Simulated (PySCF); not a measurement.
# Run report: Ra$_{2}$OF$_{2}$, single-point calculation

System: Ra$_{2}$OF$_{2}$ (Ra2(O)1(F)2).
Method: RKS BP86, Ra CRENBL with ECP78, O def2-SVP, F def2-SVP; non-relativistic Hamiltonian with a scalar-relativistic core potential; density fitting (PySCF 2.14.0).

It belongs to a series of runs on one base structure; here: conv = 1e-06.

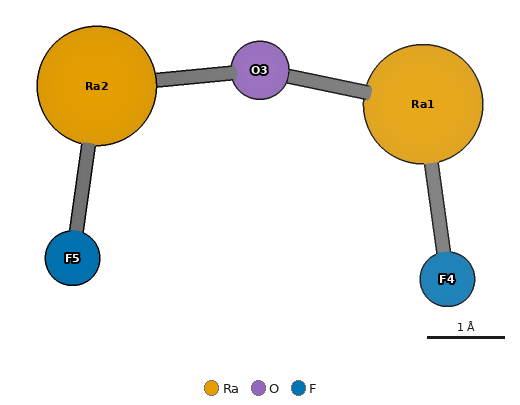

Figure 1. The structure (ball-and-stick view, seen at a tilt; atoms are numbered from 1 in the order of the input). Sticks mark near contacts. Bond lengths as drawn: F–Ra 2.33 Å and O–Ra 2.36 Å.

### Summary

```csv
quantity,value
outcome,converged
total energy,−323.150047 hartree
HOMO,−4.06 eV
LUMO,−1.78 eV
largest force (length of the vector),0.039 eV/Å
dipole moment,10.85 D
hardware,"2 threads of Arm Neoverse V1, 24 GiB of memory available, shared host"
wall time,4.6 s (CPU time 9.2 s)
peak memory,2.4 GiB
```

### Remarks

Settings noted for this run: conv = 1e-06. These settings are looser than, or depart from, a standard set-up, so the numbers are not reference values for this system.

### Input
```python
mol = gto.M(atom='''
Ra     0.73541    -0.14370     2.33857
Ra     0.73541    -0.14370    -2.33857
O      1.05808    -0.20676     0.00000
F     -1.52307     0.29762     2.68633
F     -1.52307     0.29762    -2.68633''',
    basis={'Ra': 'CRENBL', 'O': 'def2-SVP', 'F': 'def2-SVP'},
    ecp={'Ra': 'CRENBL'},
    charge=0, spin=0)
mf = dft.RKS(mol, xc='B88,P86')
mf.grids.atom_grid = (50, 194)  # f atoms: at least (60, 302), unpruned
mf = mf.density_fit()  # Ra AutoAux, O def2-universal-JKFIT, F def2-universal-JKFIT
mf.conv_tol = 1e-06; mf.max_cycle = 55
mf.kernel(dm0)
```

The script is an equivalent of the set-up of the self-consistent field. The run itself was carried out by a driver, which started from the orbitals of the step before it where there was one and computed the further properties.

Launched with:
```bash
OMP_NUM_THREADS=2 python <driver script>
```

### Output
```
init E= -342.997911763966
  HOMO = -0.0156202191539028  LUMO = 0.0100750679970305  gap/eV = 0.69920
cycle= 1 E= -289.457335008483  delta_E= 53.5  |g|= 6.95  |ddm|= 26.6
  HOMO = -1.66369458551091  LUMO = -1.5425364972177  gap/eV = 3.29688
cycle= 2 E= -261.4084375675  delta_E=   28  |g|= 9.25  |ddm|= 35.4
  HOMO = -1.24900378271276  LUMO = -0.597550211604467  gap/eV = 17.72695
cycle= 3 E= -318.920032125116  delta_E= -57.5  |g|= 4.38  |ddm|= 25.5
  HOMO = -0.25444275044601  LUMO = -0.186517591197354  gap/eV = 1.84834
cycle= 4 E= -322.198730538426  delta_E= -3.28  |g|= 2.06  |ddm|= 9.59
  HOMO = -0.226456425340262  LUMO = -0.1127968269221  gap/eV = 3.09284
cycle= 5 E= -321.988170063705  delta_E= 0.211  |g|= 2.31  |ddm|=  5.6
  HOMO = -0.109399280304525  LUMO = -0.0540575417419358  gap/eV = 1.50593
cycle= 6 E= -323.001887989172  delta_E= -1.01  |g|= 0.855  |ddm|= 4.64
  HOMO = -0.149861963187993  LUMO = -0.0645973940407535  gap/eV = 2.32017
cycle= 7 E= -323.143107338736  delta_E= -0.141  |g|= 0.18  |ddm|= 1.85
  HOMO = -0.152791237770537  LUMO = -0.0659529973606467  gap/eV = 2.36299
cycle= 8 E= -323.149329766189  delta_E= -0.00622  |g|= 0.0543  |ddm|= 0.496
  HOMO = -0.148507907220275  LUMO = -0.0652126208809405  gap/eV = 2.26658
cycle= 9 E= -323.149979621597  delta_E= -0.00065  |g|= 0.0156  |ddm|= 0.15
  HOMO = -0.149359191339283  LUMO = -0.0653320647008617  gap/eV = 2.28649
cycle= 10 E= -323.150047227298  delta_E= -6.76e-05  |g|= 0.00107  |ddm|= 0.0345
  HOMO = -0.149411660071062  LUMO = -0.0652860915098237  gap/eV = 2.28917
cycle= 11 E= -323.150047282731  delta_E= -5.54e-08  |g|= 0.000395  |ddm|= 0.00381
  HOMO = -0.149312225816202  LUMO = -0.065267732293988  gap/eV = 2.28697
```

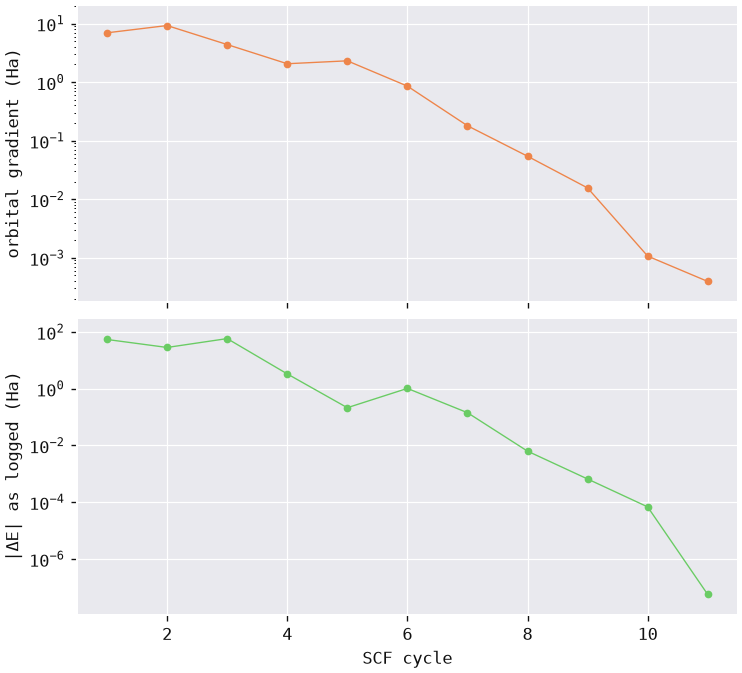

Figure 2. Convergence of the self-consistent field: orbital gradient and size of the energy change against the SCF cycle. The residual falls almost steadily, with no more than small rises.

```
Extra cycle  E= -323.150047160698  delta_E= 1.22e-07  |g|= 0.00131  |ddm|= 0.00327
converged SCF energy = -323.150047160698
```
